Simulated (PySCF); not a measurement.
## NMR shielding calculation, with input and output: C$_{2}$H$_{5}$B

System: C$_{2}$H$_{5}$B, SMILES BC=C.
Method: GIAO PBE0/pcSseg-1 NMR shielding, non-relativistic, gas phase (PySCF 2.14.0).

The run did not end well. The geometry comes from this level: GFN2-xTB.

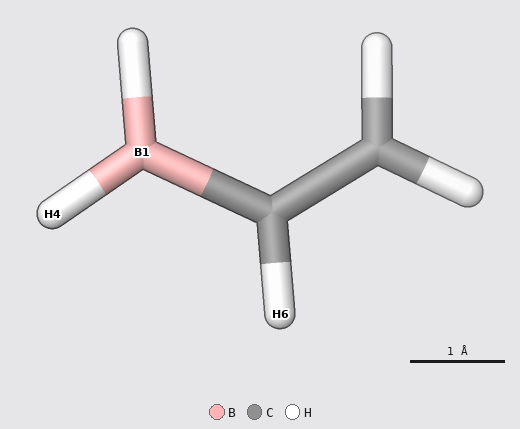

*The structure (stick view, seen at a tilt; atoms are numbered from 1 in the order of the input).*

Bond lengths as drawn: B–C 1.54 Å, B–H 1.17 Å, C–C 1.33 Å and C–H 1.08 to 1.09 Å.

### Input
```
{"job": {"kind": "nmr", "xc": "PBE0", "basis": "pcSseg-1", "pop": true, "scf": {"diis": false, "max_cycle": 65}}, "charge": 0, "multiplicity": 1}
B      1.306740     0.036774     0.111923
C     -0.142942    -0.492032     0.086541
C     -1.208572     0.283962    -0.123543
H      2.200844    -0.694685     0.295428
H      1.509939     1.176511    -0.054103
H     -0.332874    -1.549475     0.243578
H     -1.104351     1.344964    -0.287840
H     -2.219728    -0.096607    -0.141068
```

The first line tells a small driver script what to run in PySCF; the rest is the geometry in Å.

Run on 1 CPU thread, shared host.

Command:
```bash
OMP_NUM_THREADS=1 python <driver script> task.json out
```

### What the program printed
```
final grid: 60488 points
cycle   1  E = -103.8439623152  dE =  7.832e-02  |g| = 2.590e-01  |ddm| = 2.278e+00
cycle   2  E = -103.8402801213  dE =  3.682e-03  |g| = 2.934e-01  |ddm| = 4.796e-01
cycle   3  E = -103.8161975846  dE =  2.408e-02  |g| = 4.321e-01  |ddm| = 5.568e-01
cycle   4  E = -103.7453327800  dE =  7.086e-02  |g| = 6.521e-01  |ddm| = 8.142e-01
cycle   5  E = -103.5736143004  dE =  1.717e-01  |g| = 1.056e+00  |ddm| = 1.230e+00
cycle   6  E = -103.1492283408  dE =  4.244e-01  |g| = 1.582e+00  |ddm| = 1.964e+00
cycle   7  E = -102.5589173375  dE =  5.903e-01  |g| = 2.213e+00  |ddm| = 2.864e+00
cycle   8  E = -98.9152149559  dE =  3.644e+00  |g| = 3.441e+00  |ddm| = 8.281e+00
cycle   9  E = -89.0377265221  dE =  9.877e+00  |g| = 5.804e+00  |ddm| = 9.617e+00
cycle  10  E = -74.4374751864  dE =  1.460e+01  |g| = 7.463e+00  |ddm| = 2.570e+01
[... 45 cycles left out ...]
cycle  56  E = -74.0914389643  dE =  6.101e+00  |g| = 8.448e+00  |ddm| = 2.538e+01
cycle  57  E = -80.1925580558  dE = -6.101e+00  |g| = 6.878e+00  |ddm| = 2.538e+01
cycle  58  E = -74.0914390071  dE =  6.101e+00  |g| = 8.448e+00  |ddm| = 2.538e+01
cycle  59  E = -80.1925580507  dE = -6.101e+00  |g| = 6.878e+00  |ddm| = 2.538e+01
cycle  60  E = -74.0914390279  dE =  6.101e+00  |g| = 8.448e+00  |ddm| = 2.538e+01
cycle  61  E = -80.1925580483  dE = -6.101e+00  |g| = 6.878e+00  |ddm| = 2.538e+01
cycle  62  E = -74.0914390381  dE =  6.101e+00  |g| = 8.448e+00  |ddm| = 2.538e+01
cycle  63  E = -80.1925580471  dE = -6.101e+00  |g| = 6.878e+00  |ddm| = 2.538e+01
cycle  64  E = -74.0914390430  dE =  6.101e+00  |g| = 8.448e+00  |ddm| = 2.538e+01
cycle  65  E = -80.1925580465  dE = -6.101e+00  |g| = 6.878e+00  |ddm| = 2.538e+01
SCF not converged, last energy = -80.1925580465
```

### Outcome

| quantity | value |
| --- | --- |
| outcome | not converged |
| total energy | −80.192558 hartree |
| HOMO | −32.80 eV |
| LUMO | −28.76 eV |
| dipole moment | 87.29 D |
| wall time | 5.1 s |
| peak memory | 0.34 GiB |

Some settings of this run were drawn to be unusual or wrong. The run did not converge. At least one of its steps failed, so the values that rest on that step are not results.

Hardware used: one thread of Arm Neoverse V2. The machine was shared with other jobs.
